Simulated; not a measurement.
**GaN: single-point calculation**

- system: GaN (2 atoms in the cell)
- method: DFT PBE, scalar-relativistic, plane waves, PAW, spin-polarised

The structure was made by swapping elements on the sites of another compound; it need not be a known phase. It belongs to a series of runs on one base structure; here: CuAu (L1_0) type (P4/mmm, No. 123). Figures and captions count atoms from 1; the log counts them from 0 in places.

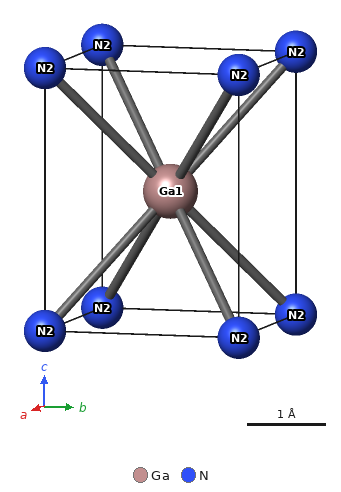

**Figure 1.** The input geometry (ball-and-stick view of the cell of the calculation, seen slightly off an axis; atoms are numbered from 1 in the order of the input).

**The input**
```yaml
crystal:
  lattice:
    - [2.6141298017, 0.0, 0.0]
    - [0.0, 2.6141298017, 0.0]
    - [0.0, 0.0, 3.4263772758]
  atoms:
    - { symbol: Ga, position: [0.5, 0.5, 0.5] }
    - { symbol: "N", position: [0.0, 0.0, 0.0], spin: 1.0 }
basis:
  ecutwfc: 420
kpoints:
  mp_grid: { grid: [8, 8, 6] }
hamiltonian:
  xc: pbe
scf:
  occupations: { method: gaussian, width: 0.1 }
  lower_state_search: "off"
output:
  forces: true
  stress: true
  eigenvalues: true
  populations: true
magnetization:
  spin_polarized: true
```

Hardware: 1 thread of Intel Xeon (Granite Rapids), 192 GiB of memory available, shared host.

Launched with:
```bash
dft run input.yaml --threads 1 --pin off --max-ram 2560MiB --backend cpu --events-out ev --progress --plain --runs-dir out
```

**Output**
```
Engine: dft, x86_64-unknown-linux-gnu
Pseudopotentials: kind: paw
Pseudopotential: Ga, paw, valence charge 13, recommended cutoff 420 eV (normal), Ga.paw
Pseudopotential: N, paw, valence charge 5, recommended cutoff 420 eV (normal), N.paw
Functional definition: PBE
  parameter kappa = 0.804
  parameter beta = 0.06672455060314922
  exchange = pbe_x(kappa = kappa, mu = beta*pi^2/3)
  correlation = pbe_c(beta = beta)
Crystal: 2 atoms, lattice volume = 23.415 Å³
Basis set: ecut = 420 eV, 455 PW (Γ), exchange–correlation on 36×36×48 points (8 copies of the dense FFT grid, shifted against one another)
Bands: 14, of which v1, the nominal top of the filled ones, is band 9 counted from 1 (8 counted from 0)
Symmetry: 16 space group operations
Space group: P4/mmm (ITA 123), of the structure as read, at distance tolerance 2.9e-5 Å
Magnetic group: BNS 123.339 (UNI 999), of the structure as read, at distance tolerance 2.9e-5 Å
k-points: 60 of 384
Non-local potential: Ga, projectors of the file, l = 0: 2, l = 1: 2, l = 2: 3, l = 3: 1
Non-local potential: N, projectors of the file, l = 0: 2, l = 1: 2, l = 2: 1
PAW form: soft (Blöchl's): semilocal exchange-correlation on the pseudo side does not see the compensation charge
PAW one-centre angular grid: Ga, 590 points (default); XC on 64 Gauss nodes
PAW one-centre angular grid: N, 110 points (default); XC on 64 Gauss nodes
Initial density: superposition of atomic densities (chi_scale 0.1, normalization cell, long waves kept (reshape's long-wave potential 0.01 eV rms))
Starting moments: Σ|m| = 1 μB on 1 of 2 sites
Initial wavefunctions: pseudopotential atomic-orbital guess
Functional: x = pbe(κ = 0.804, μ = 0.2195149727645171), c = pbe(β = 0.06672455060314922)
iter 1 solved again at ethr=1.46e-3 eV; its pass at ethr=3.10e-3 eV (dr2=2.63e-1 eV) is discarded
SCF iter   1: F=—  HF=-4163.881855 eV  |F-HF|=—  |Δ(HF+E_count)|=         —  Δρ=3.45e-2 (↑3.45e-2 ↓2.67e-2)  dr2=2.62e-1  dr2_m=7.81e-2  M=0.559 μB ∫|m|=0.596 μB  β_m=0.30  ethr=1.46e-3  ⟨swp⟩=1.0  Hψ=10764  notcnv=0
preconditioner: auto → none  [metal: Δε(μ)=0.022 eV  Ē_g=18.938 eV  σ=0.100 eV  W_gap=0.12  n_scr=6 (ndim 8)  ℏωp=32.6 eV  f_vac=0.000  D(μ)=0.86/eV (n_scr^D=6)  sad-step TF]
SCF iter   2: F=—  HF=-4163.870824 eV  |F-HF|=—  |Δ(HF+E_count)|=   1.10e-2  Δρ=2.38e-2 (↑2.38e-2 ↓2.01e-2)  dr2=1.08e-1  dr2_m=4.81e-2  M=0.530 μB ∫|m|=0.563 μB  β_m=0.30  ethr=1.45e-3  ⟨swp⟩=2.0  Hψ=2229  notcnv=0
SCF iter   3: F=—  HF=-4163.857988 eV  |F-HF|=—  |Δ(HF+E_count)|=   1.28e-2  Δρ=1.33e-2 (↑1.33e-2 ↓1.14e-2)  dr2=1.29e-2  dr2_m=2.82e-2  M=0.516 μB ∫|m|=0.543 μB  β_m=0.30  ethr=5.98e-4  ⟨swp⟩=2.0  Hψ=2266  notcnv=0  defer=2
SCF iter   4: F=—  HF=-4163.863468 eV  |F-HF|=—  |Δ(HF+E_count)|=   5.48e-3  Δρ=8.82e-3 (↑8.82e-3 ↓8.63e-3)  dr2=8.07e-4  dr2_m=1.60e-2  M=0.511 μB ∫|m|=0.532 μB  β_m=0.30  ethr=7.16e-5  ⟨swp⟩=2.4  Hψ=2357  notcnv=0  defer=2
SCF iter   5: F=—  HF=-4163.870130 eV  |F-HF|=—  |Δ(HF+E_count)|=   6.66e-3  Δρ=6.84e-3 (↑6.84e-3 ↓6.78e-3)  dr2=7.91e-5  dr2_m=9.88e-3  M=0.504 μB ∫|m|=0.520 μB  β_m=0.30  ethr=4.49e-6  ⟨swp⟩=2.0  Hψ=2853  notcnv=0  defer=4
SCF iter   6: F=—  HF=-4163.873885 eV  |F-HF|=—  |Δ(HF+E_count)|=   3.76e-3  Δρ=5.58e-3 (↑5.58e-3 ↓5.48e-3)  dr2=2.06e-5  dr2_m=6.55e-3  M=0.494 μB ∫|m|=0.507 μB  β_m=0.30  ethr=4.39e-7  ⟨swp⟩=2.0  Hψ=2816  notcnv=0  defer=6
SCF iter   7: F=—  HF=-4163.876211 eV  |F-HF|=—  |Δ(HF+E_count)|=   2.33e-3  Δρ=4.72e-3 (↑4.72e-3 ↓4.61e-3)  dr2=1.05e-5  dr2_m=4.66e-3  M=0.483 μB ∫|m|=0.493 μB  β_m=0.30  ethr=1.14e-7  ⟨swp⟩=2.0  Hψ=2757  notcnv=0  defer=6
Mixer restart at iter 7: flushing history
spin-set hold released at iteration 7 (site moments contracting): the magnetisation degrees of freedom join the quasi-Newton model from the next iteration; the mixer history was flushed
SCF iter   8: F=—  HF=-4163.877790 eV  |F-HF|=—  |Δ(HF+E_count)|=   1.58e-3  Δρ=4.11e-3 (↑4.11e-3 ↓4.03e-3)  dr2=8.72e-6  dr2_m=3.55e-3  M=0.470 μB ∫|m|=0.480 μB  β_m=0.35  ethr=5.85e-8  ⟨swp⟩=2.0  Hψ=2720  notcnv=0  defer=6
SCF iter   9: F=—  HF=-4163.881548 eV  |F-HF|=—  |Δ(HF+E_count)|=   3.76e-3  Δρ=3.06e-3 (↑3.06e-3 ↓2.95e-3)  dr2=6.02e-6  dr2_m=1.94e-3  M=0.415 μB ∫|m|=0.423 μB  β_m=0.82  ethr=4.85e-8  ⟨swp⟩=2.9  Hψ=3004  notcnv=0  defer=6
SCF iter  10: F=—  HF=-4163.885243 eV  |F-HF|=—  |Δ(HF+E_count)|=   3.69e-3  Δρ=2.64e-3 (↑2.17e-3 ↓2.64e-3)  dr2=1.16e-4  dr2_m=1.24e-3  M=0.329 μB ∫|m|=0.335 μB  β_m=0.91  ethr=3.34e-8  ⟨swp⟩=2.9  Hψ=3247  notcnv=0  defer=6
SCF iter  11: F=—  HF=-4163.888188 eV  |F-HF|=—  |Δ(HF+E_count)|=   2.95e-3  Δρ=3.37e-3 (↑3.37e-3 ↓9.21e-4)  dr2=4.58e-3  dr2_m=5.81e-4  M=0.274 μB ∫|m|=0.278 μB  β_m=0.16  ethr=3.34e-8  ⟨swp⟩=3.2  Hψ=3484  notcnv=0  defer=6  recentre
SCF iter  12: F=—  HF=-4163.887395 eV  |F-HF|=—  |Δ(HF+E_count)|=   7.93e-4  Δρ=1.70e-3 (↑1.70e-3 ↓1.49e-3)  dr2=1.78e-5  dr2_m=5.42e-4  M=0.270 μB ∫|m|=0.275 μB  β_m=0.26  ethr=3.34e-8  ⟨swp⟩=3.1  Hψ=3460  notcnv=0  defer=6
SCF iter  13: F=—  HF=-4163.889006 eV  |F-HF|=—  |Δ(HF+E_count)|=   1.61e-3  Δρ=1.28e-3 (↑1.28e-3 ↓9.72e-4)  dr2=1.36e-3  dr2_m=3.23e-5  M=0.159 μB ∫|m|=0.161 μB  β_m=0.72  ethr=3.34e-8  ⟨swp⟩=3.0  Hψ=3474  notcnv=0  defer=6
SCF iter  14: F=—  HF=-4163.888783 eV  |F-HF|=—  |Δ(HF+E_count)|=   2.23e-4  Δρ=7.42e-4 (↑6.22e-4 ↓7.42e-4)  dr2=4.30e-4  dr2_m=2.44e-5  M=0.135 μB ∫|m|=0.136 μB  β_m=0.86  ethr=3.34e-8  ⟨swp⟩=2.4  Hψ=2992  notcnv=0  defer=8
SCF iter  15: F=—  HF=-4163.888793 eV  |F-HF|=—  |Δ(HF+E_count)|=   1.02e-5  Δρ=2.61e-4 (↑2.58e-4 ↓2.61e-4)  dr2=9.53e-6  dr2_m=1.05e-5  M=0.154 μB ∫|m|=0.156 μB  β_m=0.73  ethr=3.34e-8  ⟨swp⟩=2.2  Hψ=2857  notcnv=0  defer=8
SCF iter  16: F=—  HF=-4163.888842 eV  |F-HF|=—  |Δ(HF+E_count)|=   4.88e-5  Δρ=2.53e-4 (↑2.53e-4 ↓2.00e-4)  dr2=4.94e-5  dr2_m=1.75e-6  M=0.170 μB ∫|m|=0.172 μB  β_m=0.73  ethr=3.34e-8  ⟨swp⟩=2.0  Hψ=2738  notcnv=0  defer=8
SCF iter  17: F=—  HF=-4163.888834 eV  |F-HF|=—  |Δ(HF+E_count)|=   7.53e-6  Δρ=1.04e-4 (↑3.34e-5 ↓1.04e-4)  dr2=4.52e-6  dr2_m=4.26e-7  M=0.176 μB ∫|m|=0.178 μB  β_m=0.87  ethr=3.34e-8  ⟨swp⟩=2.0  Hψ=2329  notcnv=0  defer=8
iter 18 did not close the SCF: its close was put off for a magnetic moment that had not settled (scf_convergence_deferred on its scf_iter line)
SCF iter  18: F=-4163.888835 eV  HF=-4163.888835 eV  |F-HF|=4.67e-8  |Δ(HF+E_count)|=   9.85e-7  Δρ=1.61e-5 (↑1.61e-5 ↓7.54e-6)  dr2=7.39e-8  dr2_m=1.83e-8  M=0.174 μB ∫|m|=0.176 μB  β_m=0.93  ethr=5.56e-10  ⟨swp⟩=4.2  Hψ=6896  notcnv=0
iter 19 did not close the SCF: its close was put off for a magnetic moment that had not settled (scf_convergence_deferred on its scf_iter line)
SCF iter  19: F=-4163.888835 eV  HF=-4163.888835 eV  |F-HF|=2.23e-8  |Δ(HF+E_count)|=   2.66e-8  Δρ=5.71e-6 (↑3.31e-6 ↓5.71e-6)  dr2=2.47e-8  dr2_m=5.80e-10  M=0.174 μB ∫|m|=0.175 μB  β_m=0.82  ethr=4.11e-10  ⟨swp⟩=2.1  Hψ=5438  notcnv=0
iter 20 did not close the SCF: its close was put off for a magnetic moment that had not settled (scf_convergence_deferred on its scf_iter line)
SCF iter  20: F=-4163.888835 eV  HF=-4163.888835 eV  |F-HF|=1.29e-9  |Δ(HF+E_count)|=   1.07e-9  Δρ=1.66e-6 (↑6.56e-7 ↓1.66e-6)  dr2=1.60e-9  dr2_m=7.49e-11  M=0.174 μB ∫|m|=0.175 μB  β_m=0.91  ethr=1.37e-10  ⟨swp⟩=2.0  Hψ=4763  notcnv=0
SCF iter  21: F=-4163.888835 eV  HF=-4163.888835 eV  |F-HF|=2.09e-11  |Δ(HF+E_count)|=  1.45e-10  Δρ=2.38e-7 (↑1.18e-7 ↓2.38e-7)  dr2=2.79e-11  dr2_m=1.94e-12  M=0.174 μB ∫|m|=0.175 μB  ethr=8.87e-12  ⟨swp⟩=1.0  Hψ=4217  notcnv=0
SCF 1 converged in 21 iterations: F = -4163.888835 eV  dr2 = 2.79e-11
  greatest PAW one-centre occupation: 0.996 electrons in one spin orbital (limit 2), on the Ga atom at site 0 (counted from 0), in its partial waves of l = 2
```

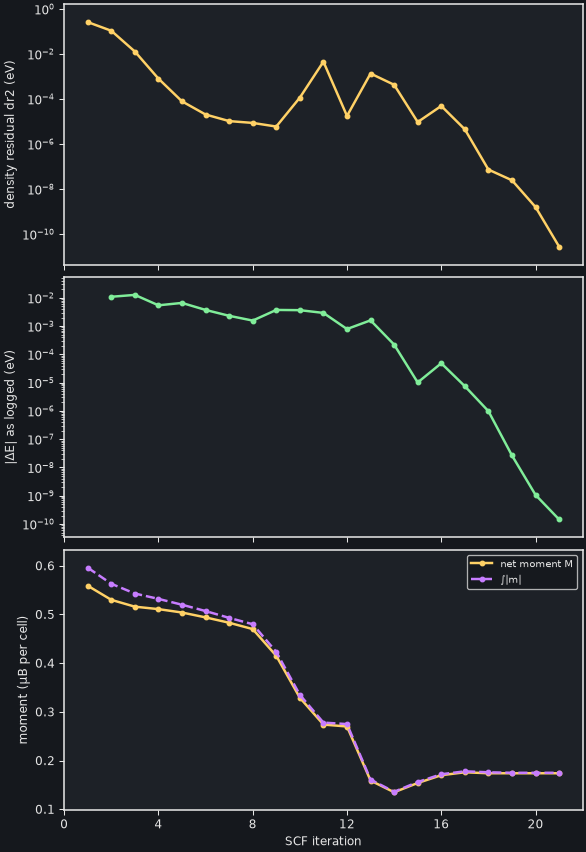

**Figure 2.** Convergence of the self-consistent field: density residual dr2, size of the energy change and magnetic moment against the SCF iteration. The residual falls unevenly and jumps up by a factor of two or more 4 times on the way down. The net moment goes from 0.6 to 0.2 μB per cell.

```
SCF converged after 21 iterations
Magnetization: 0.1735 μB (9.0868 up, 8.9132 down)
Absolute magnetization: 0.1747 μB (∫|ρ↑−ρ↓|, with the PAW one-centre terms)
Spin contamination: 0.0053 ħ² per cell (⟨S²⟩ above its minimum at these occupations)
Per-site moments (μB) at R_I (Å): [(0.006013304259115216, 1.0396188831578344), (0.15707172026953659, 1.0396188831578344)]
Free energy (F): -4163.888835 eV
Harris-Foulkes:  -4163.888835 eV  (|F-HF|=2.09e-11)
Internal energy: -4163.880825 eV  (E = F + TS)
E sigma→0 (E₀):  -4163.884830 eV
Entropy (-TS):   -0.008011 eV (-4.005 meV/atom)
Fermi energy:    10.649596 eV
--- Per-component energies (eV) ---
  E_band       = -9.635977
  E_kinetic    = 237.302784
  E_local      = -1833.944631  (includes V_loc(G=0)·N_el)
  E_nonlocal   = 473.089914
  E_hartree    = 838.143066
  E_xc         = -126.727336
  E_vxc        = -131.106782  (∫ρ·V_xc dr)
  E_paw        = -2116.076849  (= ΣΔE_a)
  E_vpaw       = -431.263364  (= ΣTr[D̂ρ^β])
  E_aug_tail   = -0.000052  (compensation charges beyond the density's cutoff)
  E_ewald      = -1635.667721
  E_smearing   = -0.008011  (= −TS)
  E_closure    = -0.000000  (closes the sum)
  Σ components = -4163.888835   (vs F -4163.888835, Δ=0.00e0)
--- Forces (eV/Å), atoms counted from 1 ---
  atom   1  Ga     0.00000000     0.00000000     0.00000000
  atom   2  N     -0.00000000    -0.00000000     0.00000000
  max |Σ_I F_I| component: 2.83e-29 eV/Å
--- Stress (GPa, compression-positive) ---
       10.500456       0.000000       0.000000
        0.000000      10.500456       0.000000
        0.000000       0.000000     -34.789913
  P = ⅓ Tr σ = -4.5963 GPa (-45.963 kbar)
--- Band table (eV; the first three rows and the last of 120) ---
  k-point 0 ↑: bands = ["-5.6443", "-4.9482", "-4.6989", "-4.3245", "-4.3245", "-4.2831", "5.7421", "6.5418", "10.4985", "10.4985", "20.0389", "20.1591", "22.6855", "23.6825"]
  k-point 1 ↑: bands = ["-5.4193", "-4.9467", "-4.6899", "-4.3309", "-4.3309", "-4.2829", "3.3905", "9.0596", "10.5941", "10.5941", "18.4304", "21.9190", "22.9891", "23.1858"]
  k-point 2 ↑: bands = ["-4.9438", "-4.8662", "-4.6681", "-4.3436", "-4.3436", "-4.2824", "1.2543", "10.7970", "10.7970", "11.7221", "16.6155", "22.3006", "22.3006", "23.8982"]
  k-point 59 ↓: bands = ["-4.8308", "-4.6030", "-4.6030", "-4.2595", "-4.1124", "-1.0671", "7.6284", "7.6284", "8.4739", "11.3571", "11.3571", "12.9495", "14.3597", "23.2417"]
--- Löwdin populations: 2 sites ---
  site symbol       q [e]    m [muB]
     0     Ga     12.5039     0.0015
     1      N      5.4406     0.1713
  spilling = 0.003081 (of n_electrons = 18.000000)
```

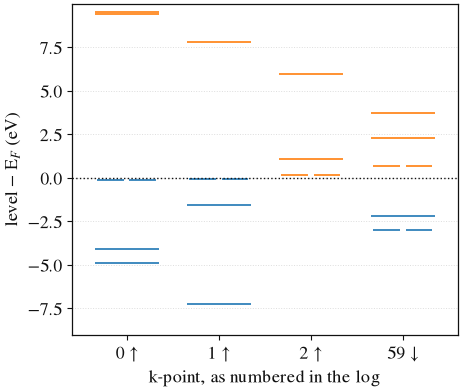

**Figure 3.** Kohn–Sham levels near the Fermi level (dotted) at the few k-points that the log prints; levels within 0.02 eV of each other stand side by side. The system is metallic on the full mesh.

**Results in brief**

| quantity | value |
| --- | --- |
| outcome | converged |
| space group (tolerance 0.01 Å) | P4/mmm (123) |
| electrons treated | 18 |
| free energy | −4163.8888 eV |
| Fermi energy | 10.650 eV |
| gap on the k-point mesh | none (metallic) |
| net moment of the cell | 0.17 μB |
| integrated absolute moment | 0.17 μB |
| pressure | −4.60 GPa |
| largest force (length of the vector) | under 0.001 eV/Å |
| wall time | 2.6 s |
| peak memory | 0.34 GiB |
